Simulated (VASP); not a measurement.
# Nb(111): what the settings do to the work function, part 3 of 6

Aim: find which settings matter for a slab model of Nb(111), and what they cost.

VASP 6.6.1, plane waves and PAW; the level of theory is named at each step.

So far, highest filled level below the vacuum (eV): step 2 (the base run) 3.37; step 3 (another mesh, mesh points along a 3, k-mesh 3×3×1) 3.21.

## (7) Another vacuum, vacuum width 5

Level of this step: PBE; plane waves and PAW (Nb_pv) (VASP).

Too little vacuum lets the faces of neighbouring images overlap, and too much only costs plane waves.

INCAR

```
SYSTEM = Nb
PREC = Normal
ENCUT = 350
EDIFF = 1E-06
NELM = 120
ISMEAR = 1
SIGMA = 0.1
LREAL = .FALSE.
ALGO = Normal
GGA = PE
NBANDS = 75
LORBIT = 11
LWAVE = .FALSE.
LCHARG = .FALSE.
KPAR = 4
IDIPOL = 3
LDIPOL = .TRUE.
DIPOL = 0.5 0.5 0.5
LVHAR = .TRUE.
LVACPOTAV = .TRUE.
```

POSCAR

```
Nb
1.0
    4.6669047558      0.0000000000      0.0000000000
    2.3334523779      4.0416580756      0.0000000000
    0.0000000000      0.0000000000     14.5262794416
Nb
11
Direct
    0.6666666667      0.6666666667      0.1721018799
    0.0000000000      0.0000000000      0.2376815039
    0.3333333333      0.3333333333      0.3032611279
    0.6666666667      0.6666666667      0.3688407520
    0.0000000000      0.0000000000      0.4344203760
    0.3333333333      0.3333333333      0.5000000000
    0.6666666667      0.6666666667      0.5655796240
    0.0000000000      0.0000000000      0.6311592480
    0.3333333333      0.3333333333      0.6967388721
    0.6666666667      0.6666666667      0.7623184961
    0.0000000000      0.0000000000      0.8278981201
```

KPOINTS

```
Automatic mesh
0
Gamma
6 6 1
0 0 0
```

PAW data sets: Nb_pv (PBE family, release 64).

Run with:

```sh
$ mpirun -np 4 vasp_std
```

The program printed:

```text
[... set-up lines as in an earlier step ...]
 entering main loop
       N       E                     dE             d eps       ncg     rms          rms(c)
DAV:   1     0.139668981247E+04    0.13967E+04   -0.49937E+04  1234   0.128E+03
DAV:   2    -0.941665284410E+00   -0.13976E+04   -0.13653E+04  1050   0.710E+02
DAV:   3    -0.107178921646E+03   -0.10624E+03   -0.98652E+02  1796   0.150E+02
DAV:   4    -0.117381389272E+03   -0.10202E+02   -0.97234E+01  1708   0.442E+01
DAV:   5    -0.117997928085E+03   -0.61654E+00   -0.60525E+00  1780   0.914E+00    0.542E+01
DAV:   6    -0.152090844174E+03   -0.34093E+02   -0.28118E+02  1652   0.774E+01    0.348E+01
DAV:   7    -0.116812887284E+03    0.35278E+02   -0.36841E+02  1652   0.773E+01    0.165E+01
DAV:   8    -0.106476528054E+03    0.10336E+02   -0.71009E+01  1668   0.376E+01    0.157E+01
DAV:   9    -0.105399353079E+03    0.10772E+01   -0.86287E+00  1580   0.184E+01    0.115E+01
DAV:  10    -0.105171368909E+03    0.22798E+00   -0.88993E-01  1620   0.450E+00    0.893E+00
DAV:  11    -0.105148813969E+03    0.22555E-01   -0.76603E-02  1540   0.201E+00    0.801E+00
DAV:  12    -0.104992337179E+03    0.15648E+00   -0.13486E-01  1620   0.235E+00    0.528E+00
DAV:  13    -0.104891622893E+03    0.10071E+00   -0.32499E-01  1588   0.280E+00    0.165E+00
DAV:  14    -0.104894613541E+03   -0.29906E-02   -0.79252E-02  1644   0.208E+00    0.142E+00
DAV:  15    -0.104892925121E+03    0.16884E-02   -0.77691E-03  1564   0.662E-01    0.108E+00
DAV:  16    -0.104890980437E+03    0.19447E-02   -0.36960E-03  1660   0.373E-01    0.583E-01
DAV:  17    -0.104890073463E+03    0.90697E-03   -0.19359E-03  1676   0.239E-01    0.336E-01
DAV:  18    -0.104889832346E+03    0.24112E-03   -0.12042E-03  1644   0.221E-01    0.162E-01
DAV:  19    -0.104889754257E+03    0.78089E-04   -0.54626E-04  1732   0.141E-01    0.484E-02
DAV:  20    -0.104889736665E+03    0.17592E-04   -0.11399E-04  1596   0.619E-02    0.203E-02
DAV:  21    -0.104889737303E+03   -0.63839E-06   -0.13296E-05  1476   0.247E-02    0.136E-02
DAV:  22    -0.104889737179E+03    0.12406E-06   -0.29275E-06  1068   0.143E-02
 -----------------------------------------------------------------------------
|                                                                             |
|           W    W    AA    RRRRR   N    N  II  N    N   GGGG   !!!           |
|           W    W   A  A   R    R  NN   N  II  NN   N  G    G  !!!           |
|           W    W  A    A  R    R  N N  N  II  N N  N  G       !!!           |
|           W WW W  AAAAAA  RRRRR   N  N N  II  N  N N  G  GGG   !            |
|           WW  WW  A    A  R   R   N   NN  II  N   NN  G    G                |
|           W    W  A    A  R    R  N    N  II  N    N   GGGG   !!!           |
|                                                                             |
|     The minimum charge density times volume of the cell along the axis      |
|     of the dipole correction is larger 1E-1, which could mean that your     |
|     workfunction is not accurate as there is no field free region in        |
|     your cell. Please consider either increasing the size of your cell      |
|     along the dipole correction (vacuum dimension) or perhaps               |
|     increasing the precision of your calculation.                           |
|                                                                             |
 -----------------------------------------------------------------------------

 [... a notice as in an earlier step ...]

   1 F= -.10488974E+03 E0= -.10488859E+03  d E =-.344501E-02
 -----------------------------------------------------------------------------
|                                                                             |
|           W    W    AA    RRRRR   N    N  II  N    N   GGGG   !!!           |
|           W    W   A  A   R    R  NN   N  II  NN   N  G    G  !!!           |
|           W    W  A    A  R    R  N N  N  II  N N  N  G       !!!           |
|           W WW W  AAAAAA  RRRRR   N  N N  II  N  N N  G  GGG   !            |
|           WW  WW  A    A  R   R   N   NN  II  N   NN  G    G                |
|           W    W  A    A  R    R  N    N  II  N    N   GGGG   !!!           |
|                                                                             |
|     The minimum charge density times volume of the cell along the axis      |
|     of the dipole correction is larger 1E-1, which could mean that your     |
|     workfunction is not accurate as there is no field free region in        |
|     your cell. Please consider either increasing the size of your cell      |
|     along the dipole correction (vacuum dimension) or perhaps               |
|     increasing the precision of your calculation.                           |
|                                                                             |
 -----------------------------------------------------------------------------

 [... a notice as in an earlier step ...]
```

The job ended after 19 s (4 MPI ranks of Intel Xeon 6975P-C (Granite Rapids), shared host; peak memory 0.84 GiB).

Parts of OUTCAR (step 7):

```text
   ENCUT  =  350.0 eV  25.72 Ry    5.07 a.u.   7.12  7.12 22.16*2*pi/ulx,y,z

   NELECT =     121.0000    total number of electrons

 E-fermi :   2.7633

 k-point     1 :       0.0000    0.0000    0.0000
  band No.  band energies     occupation
    ...
     59       2.3666      2.00000
     60       2.3666      2.00000
     61       2.4850      2.00060
     62       2.4850      2.00060
     63       2.7058      1.81750
     64       2.9000     -0.06581
     65       2.9000     -0.06581
     66       3.5375     -0.00000
     67       3.7132     -0.00000
     68       4.3783     -0.00000
    ...

  Total       -5.6339116     -5.6339116     -6.5273284      0.0000000     -0.0000000      0.0000000
  in kB      -32.9441048    -32.9441048    -38.1683285      0.0000000     -0.0000000      0.0000000
  external PRESSURE =     -34.6855127 kB  Pullay stress =       0.0000000 kB

 POSITION                                       TOTAL-FORCE (eV/Angst)
 -----------------------------------------------------------------------------------
      4.66690      2.69444      2.50000        -0.000000      0.000000      1.379354
      0.00000      0.00000      3.45263         0.000000     -0.000000      0.013462
      2.33345      1.34722      4.40526        -0.000000     -0.000000     -1.165730
      4.66690      2.69444      5.35788         0.000000      0.000000     -0.488068
      0.00000      0.00000      6.31051        -0.000000      0.000000     -0.401018
      2.33345      1.34722      7.26314         0.000000     -0.000000     -0.000000
      4.66690      2.69444      8.21577        -0.000000     -0.000000      0.401018
      0.00000      0.00000      9.16840        -0.000000     -0.000000      0.488068
      2.33345      1.34722     10.12102         0.000000      0.000000      1.165730
      4.66690      2.69444     11.07365        -0.000000      0.000000     -0.013462
      0.00000      0.00000     12.02628         0.000000     -0.000000     -1.379354
 -----------------------------------------------------------------------------------
    total drift:                               -0.000000     -0.000000     -0.000000

  FREE ENERGIE OF THE ION-ELECTRON SYSTEM (eV)
  ---------------------------------------------------
  free  energy   TOTEN  =      -104.8897371794 eV

  energy  without entropy=     -104.8862921738  energy(sigma->0) =     -104.88858884

[... 5 parts as in an earlier step ...]

[... 12 further parts left out ...]
```

Numbers from this step:

| Property | Result |
| --- | --- |
| electronic cycles | 22 |
| free energy (TOTEN) | -104.8897 eV |
| energy at zero smearing | -104.8886 eV |
| Fermi energy | 2.763 eV |

Force by atom:

| atom | x (eV/Å) | y (eV/Å) | z (eV/Å) | size |
| --- | --- | --- | --- | --- |
| Nb1 | 0.00 | 0.00 | 1.38 | 1.38 |
| Nb2 | 0.00 | 0.00 | 0.01 | 0.01 |
| Nb3 | 0.00 | 0.00 | -1.17 | 1.17 |
| Nb4 | 0.00 | 0.00 | -0.49 | 0.49 |
| Nb5 | 0.00 | 0.00 | -0.40 | 0.40 |
| Nb6 | 0.00 | 0.00 | 0.00 | 0.00 |
| Nb7 | 0.00 | 0.00 | 0.40 | 0.40 |
| Nb8 | 0.00 | 0.00 | 0.49 | 0.49 |
| Nb9 | 0.00 | 0.00 | 1.17 | 1.17 |
| Nb10 | 0.00 | 0.00 | -0.01 | 0.01 |
| Nb11 | 0.00 | 0.00 | -1.38 | 1.38 |

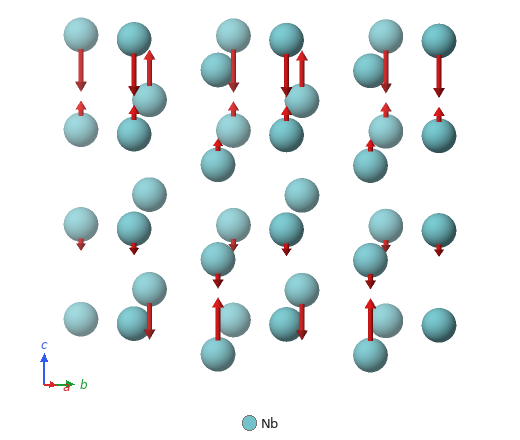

Force as arrows, the longest 1.38 eV/Å. 1×2×1 cells are drawn. Some periodic images of atoms are drawn too.

The program found no flat vacuum in this gap and printed no vacuum level, so no level below the vacuum can be given.

## (8) Another vacuum, vacuum width 8

INCAR is that of step 7.

POSCAR

```
Nb
1.0
    4.6669047558      0.0000000000      0.0000000000
    2.3334523779      4.0416580756      0.0000000000
    0.0000000000      0.0000000000     17.5262794416
Nb
11
Direct
    0.6666666667      0.6666666667      0.2282287016
    0.0000000000      0.0000000000      0.2825829612
    0.3333333333      0.3333333333      0.3369372209
    0.6666666667      0.6666666667      0.3912914806
    0.0000000000      0.0000000000      0.4456457403
    0.3333333333      0.3333333333      0.5000000000
    0.6666666667      0.6666666667      0.5543542597
    0.0000000000      0.0000000000      0.6087085194
    0.3333333333      0.3333333333      0.6630627791
    0.6666666667      0.6666666667      0.7174170388
    0.0000000000      0.0000000000      0.7717712984
```

KPOINTS is that of step 7.

Run with:

```sh
$ mpirun -np 4 vasp_std
```

The program printed:

```text
[... set-up lines as in an earlier step ...]
 entering main loop
       N       E                     dE             d eps       ncg     rms          rms(c)
DAV:   1     0.136646480605E+04    0.13665E+04   -0.51342E+04  1322   0.123E+03
DAV:   2     0.364950387903E+01   -0.13628E+04   -0.13298E+04  1050   0.688E+02
DAV:   3    -0.107475356719E+03   -0.11112E+03   -0.10380E+03  1780   0.146E+02
DAV:   4    -0.117449246172E+03   -0.99739E+01   -0.95253E+01  1644   0.447E+01
[...]
DAV:  23    -0.104806035843E+03    0.12282E-04   -0.66603E-05  1604   0.579E-02    0.555E-02
DAV:  24    -0.104806032348E+03    0.34947E-05   -0.23501E-05  1620   0.294E-02    0.398E-02
DAV:  25    -0.104806032531E+03   -0.18339E-06   -0.38982E-06   988   0.134E-02
 [... a notice as in an earlier step ...]

   1 F= -.10480603E+03 E0= -.10480693E+03  d E =0.270569E-02
 [... a notice as in an earlier step ...]
```

Elapsed: 26 s, on 4 MPI ranks; peak memory 0.95 GiB; 96 s of CPU time.

OUTCAR, selected parts (step 8):

```text
  Total       -5.5589555     -5.5589555     -6.4856389      0.0000000      0.0000000      0.0000000
  in kB      -26.9417337    -26.9417337    -31.4329478      0.0000000      0.0000000      0.0000000
  external PRESSURE =     -28.4388051 kB  Pullay stress =       0.0000000 kB

 POSITION                                       TOTAL-FORCE (eV/Angst)
 -----------------------------------------------------------------------------------
      4.66690      2.69444      4.00000         0.000000      0.000000      1.532292
      0.00000      0.00000      4.95263         0.000000     -0.000000      0.087017
      2.33345      1.34722      5.90526         0.000000     -0.000000     -1.103713
      4.66690      2.69444      6.85788         0.000000      0.000000     -0.518280
      0.00000      0.00000      7.81051        -0.000000      0.000000     -0.407776
      2.33345      1.34722      8.76314         0.000000      0.000000      0.000000
      4.66690      2.69444      9.71577         0.000000     -0.000000      0.407776
      0.00000      0.00000     10.66840        -0.000000     -0.000000      0.518280
      2.33345      1.34722     11.62102        -0.000000      0.000000      1.103713
      4.66690      2.69444     12.57365        -0.000000     -0.000000     -0.087017
      0.00000      0.00000     13.52628        -0.000000     -0.000000     -1.532292
 -----------------------------------------------------------------------------------
    total drift:                               -0.000000     -0.000000     -0.000000

  FREE ENERGIE OF THE ION-ELECTRON SYSTEM (eV)
  ---------------------------------------------------
  free  energy   TOTEN  =      -104.8060325314 eV

  energy  without entropy=     -104.8087382234  energy(sigma->0) =     -104.80693443

[... 1 part as in an earlier step ...]

[... 2 further parts left out ...]
[key lines of the parts left out:]
E-fermi :   1.7786
```

The program found no flat vacuum in this gap and printed no vacuum level, so no level below the vacuum can be given.

## (9) Another vacuum, vacuum width 24

INCAR is that of step 8.

POSCAR

```
Nb
1.0
    4.6669047558      0.0000000000      0.0000000000
    2.3334523779      4.0416580756      0.0000000000
    0.0000000000      0.0000000000     33.5262794416
Nb
11
Direct
    0.6666666667      0.6666666667      0.3579281746
    0.0000000000      0.0000000000      0.3863425396
    0.3333333333      0.3333333333      0.4147569047
    0.6666666667      0.6666666667      0.4431712698
    0.0000000000      0.0000000000      0.4715856349
    0.3333333333      0.3333333333      0.5000000000
    0.6666666667      0.6666666667      0.5284143651
    0.0000000000      0.0000000000      0.5568287302
    0.3333333333      0.3333333333      0.5852430953
    0.6666666667      0.6666666667      0.6136574604
    0.0000000000      0.0000000000      0.6420718254
```

KPOINTS is that of step 8.

Run with:

```sh
$ mpirun -np 4 vasp_std
```

The program printed:

```text
[... set-up lines as in an earlier step ...]
 entering main loop
       N       E                     dE             d eps       ncg     rms          rms(c)
DAV:   1     0.110265965178E+04    0.11027E+04   -0.53715E+04  1386   0.106E+03
DAV:   2    -0.315263652007E+02   -0.11342E+04   -0.10961E+04  1247   0.586E+02
DAV:   3    -0.112025509361E+03   -0.80499E+02   -0.76393E+02  1612   0.136E+02
DAV:   4    -0.117756674598E+03   -0.57312E+01   -0.55813E+01  1612   0.343E+01
[...]
DAV:  36    -0.104806923544E+03   -0.10213E-05   -0.94157E-08   732   0.238E-03    0.197E-03
DAV:  37    -0.104806925420E+03   -0.18757E-05   -0.13503E-07   756   0.205E-03    0.154E-03
DAV:  38    -0.104806925713E+03   -0.29309E-06   -0.69630E-08   708   0.182E-03
 [... a notice as in an earlier step ...]

   1 F= -.10480693E+03 E0= -.10480782E+03  d E =0.267390E-02
```

Run time: 71 s. Hardware: 4 MPI ranks; peak memory 1.4 GiB; 4.6 min of CPU time.

OUTCAR, selected parts (step 9):

```text
  Total       -5.5662496     -5.5662496     -6.5080223      0.0000000     -0.0000000      0.0000000
  in kB      -14.1026065    -14.1026065    -16.4886745      0.0000000     -0.0000000      0.0000000
  external PRESSURE =     -14.8979625 kB  Pullay stress =       0.0000000 kB

 POSITION                                       TOTAL-FORCE (eV/Angst)
 -----------------------------------------------------------------------------------
      4.66690      2.69444     12.00000        -0.000000      0.000000      1.533236
      0.00000      0.00000     12.95263         0.000000      0.000000      0.090090
      2.33345      1.34722     13.90526         0.000000     -0.000000     -1.100527
      4.66690      2.69444     14.85788         0.000000     -0.000000     -0.523739
      0.00000      0.00000     15.81051         0.000000      0.000000     -0.405183
      2.33345      1.34722     16.76314         0.000000     -0.000000     -0.000000
      4.66690      2.69444     17.71577         0.000000     -0.000000      0.405183
      0.00000      0.00000     18.66840        -0.000000     -0.000000      0.523739
      2.33345      1.34722     19.62102         0.000000      0.000000      1.100527
      4.66690      2.69444     20.57365        -0.000000     -0.000000     -0.090090
      0.00000      0.00000     21.52628         0.000000      0.000000     -1.533236
 -----------------------------------------------------------------------------------
    total drift:                               -0.000000     -0.000000     -0.000000

  FREE ENERGIE OF THE ION-ELECTRON SYSTEM (eV)
  ---------------------------------------------------
  free  energy   TOTEN  =      -104.8069257126 eV

  energy  without entropy=     -104.8095996111  energy(sigma->0) =     -104.80781701

[... 1 part as in an earlier step ...]

[... 2 further parts left out ...]
[key lines of the parts left out:]
E-fermi :  -0.6779
```

Against the base run its depth below the vacuum changes by -0.00 eV and the energy by -0.0 meV an atom.

## (10) The series together

Times are for 4 MPI ranks of Intel Xeon 6975P-C (Granite Rapids), shared host. Results by setting:

| no. | vacuum width | electronic cycles | pressure (GPa) | eigenvalues first band | time | memory (GiB) |
| --- | --- | --- | --- | --- | --- | --- |
| 1 | 5 | 22 | -3.469 | 52 | 19 s | 0.84 |
| 2 | 8 | 25 | -2.844 | 51 | 26 s | 0.95 |
| 3 | 24 | 38 | -1.490 | 51 | 71 s | 1.4 |

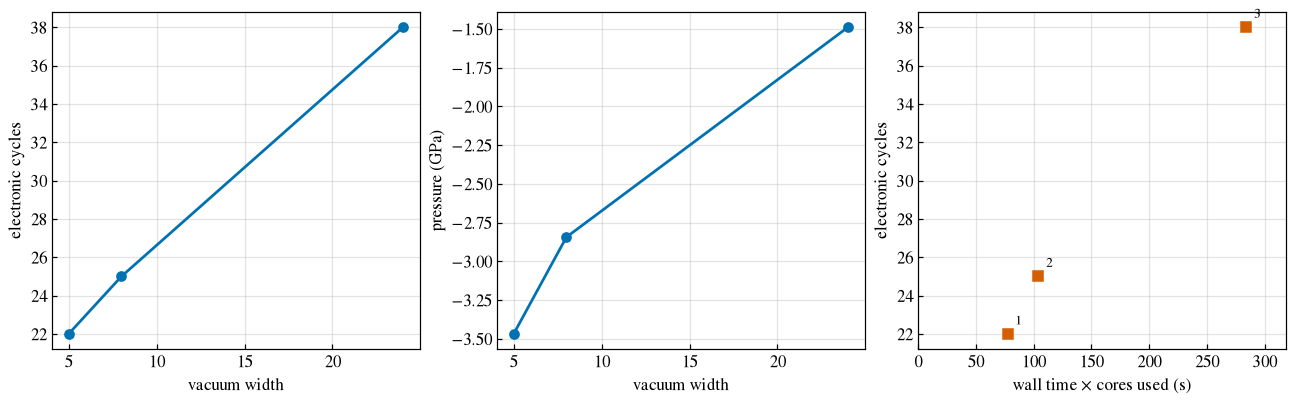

The series as plots; the last panel sets the first result against cost, with the runs numbered as in the table.

(Continued in part 4 of 6.)

[Lines on the potential files, build, host, timing and source positions are cut from VASP's logs without a mark.]

[Logs are printed without paths, hosts, clocks, repeated set-up lines and the standing remarks that a program may print on its own settings, such as how far it seeks lower states.]

[Hosts, paths, dates, database ids (printed as entryN), source tags and the programs' standing remarks are cut or masked in the printed files.]

[Runs that stopped without an error message from VASP are left out.]

[In band tables of VASP the shares of atoms and orbitals are scaled to a sum of 1 inside the atoms' spheres.]
